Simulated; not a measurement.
# CH$_{4}$AlClO···NH$_{3}$: what the fields show

```xyz
12

Al   -0.7269    0.4720   -0.6493
N     1.8791    0.2579    1.1897
C    -1.8711   -1.0100   -0.0416
Cl   -1.2548    2.6353   -0.4469
H     2.0834    0.0801    0.2043
O     0.7660    0.0958   -1.6476
H     2.1267    1.1760    1.5505
H     2.0011   -0.5210    1.8292
H    -2.3970   -0.7452    0.8903
H    -1.2298   -1.8895    0.1438
H    -2.6205   -1.2839   -0.8028
H     1.2438    0.7328   -2.2193
```

Not at a stationary point (largest force 1.6 eV/Å).

Method: RKS revPBE/6-31G.

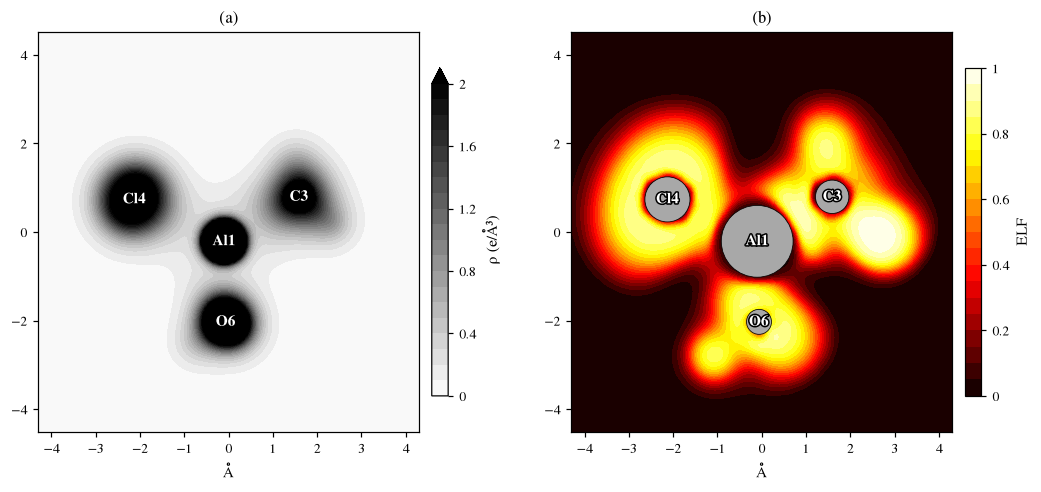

Figure 1. (a) total electron density; (b) ELF on the plane of atoms C3, Al1 and Cl4. Grey discs cover the atomic cores in the ELF map.

Read the bonding off the picture.

Answer. The section cuts through Al, C, Cl and O sites.
Al–O (1.83 Å): the density is about 0.57 e/Å³ at the midpoint; the ELF peaks at about 0.85 in the valence shell of O, 0.6 Å from its nucleus, and is about 0.40 at the midpoint.
C–Al (1.97 Å): ρ at the midpoint is about 0.63 e/Å³; the ELF peaks at about 0.95 between the atoms (a polar covalent bond).
Al–Cl (2.24 Å): the density is about 0.49 e/Å³ at the midpoint; the ELF peaks at about 0.85 in the valence shell of Cl, 0.8 Å from its nucleus, and is about 0.75 at the midpoint.
The ELF also peaks beside O6 and Cl4, away from the bonds: lone-pair regions.

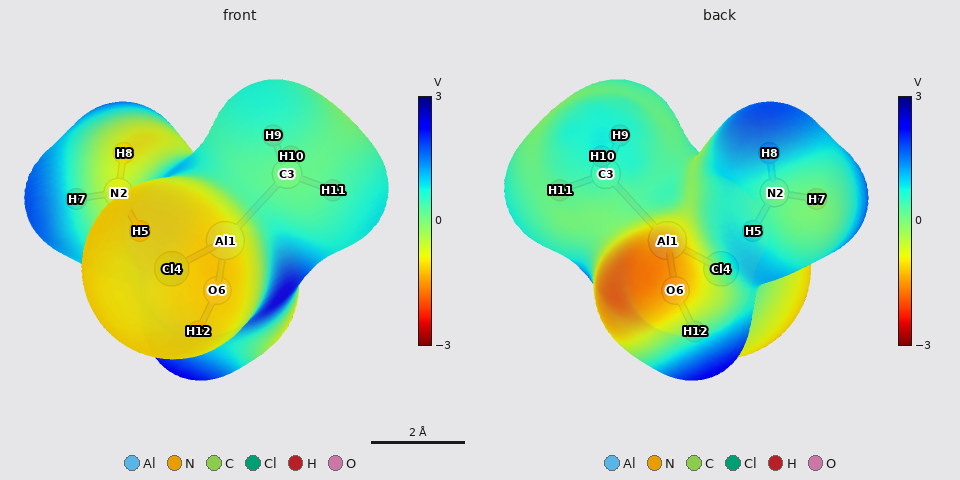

Figure 2. The electrostatic potential painted on the density surface at 0.002 e/bohr³, seen from the front and from behind; red is negative and blue positive.

Describe the electrostatic potential map.

Answer. The most negative region (about −1.8 V, or −42 kcal/mol for a unit charge) lies over O6, the most positive (about +2.3 V, or +53 kcal/mol for a unit charge) over Al1 and H12. O6 is a likely acceptor of a hydrogen bond.

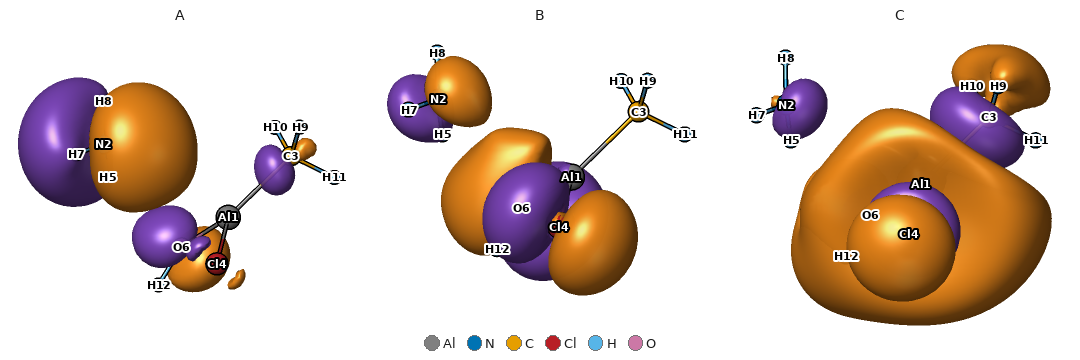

Figure 3. Three frontier orbitals at ±0.06 Å⁻³ᐟ² (orange and purple are the two phases), in no order.

Order the three orbitals by energy and name them.

Answer. B is the HOMO−1 (−6.66 eV). Its weight (Hirshfeld) is mainly on O6 (about 65 %) and Cl4 (about 15 %); largely a lone pair of O6. A is the HOMO (−5.56 eV). By Hirshfeld shares it lies mainly on N2 (about 75 %); largely a lone pair of N2. C is the LUMO (−1.08 eV). By Hirshfeld shares it lies mainly on Al1 (about 45 %), Cl4 (about 20 %), C3 (about 10 %) and O6 (about 10 %).

What is the HOMO–LUMO gap?

Answer. 4.48 eV between the orbital energies.

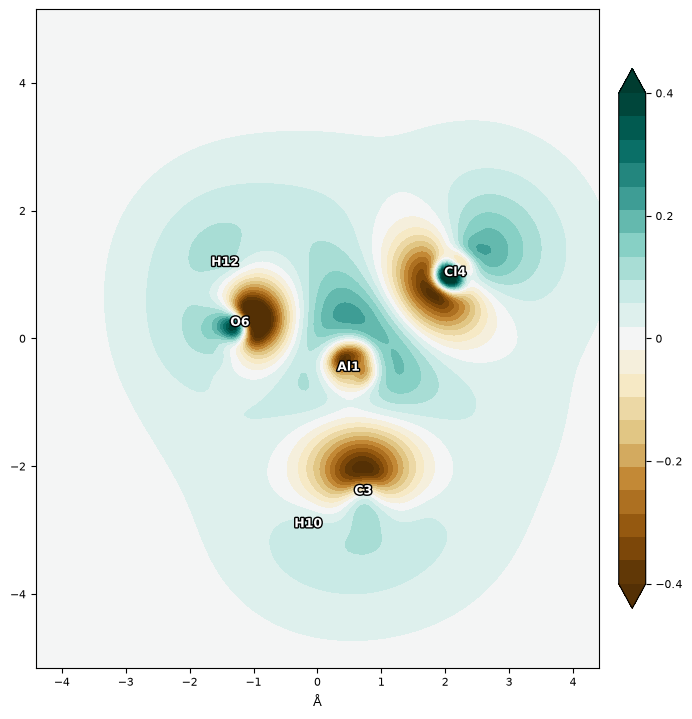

Figure 4. One frontier orbital on the plane of atoms Cl4, Al1 and O6 (values in Å⁻³ᐟ²; the overall sign is arbitrary).

Which orbital is it: HOMO or LUMO?

Answer. The LUMO, at −1.08 eV. By Hirshfeld shares it lies mainly on Al1 (about 45 %), Cl4 (about 20 %), C3 (about 10 %) and O6 (about 10 %).

The revPBE/6-31G relaxation behind this (12 atoms in its input) needed 58 s of wall time on one thread of Intel Xeon Platinum 8259CL (Skylake/Cascade Lake), with a peak memory of 0.21 GiB. The command was `dft run input.yaml --threads 1 --pin off --max-ram 2048MiB --backend cpu --events-out ev --progress --plain --runs-dir out`. The host was shared, and the program was a development build.
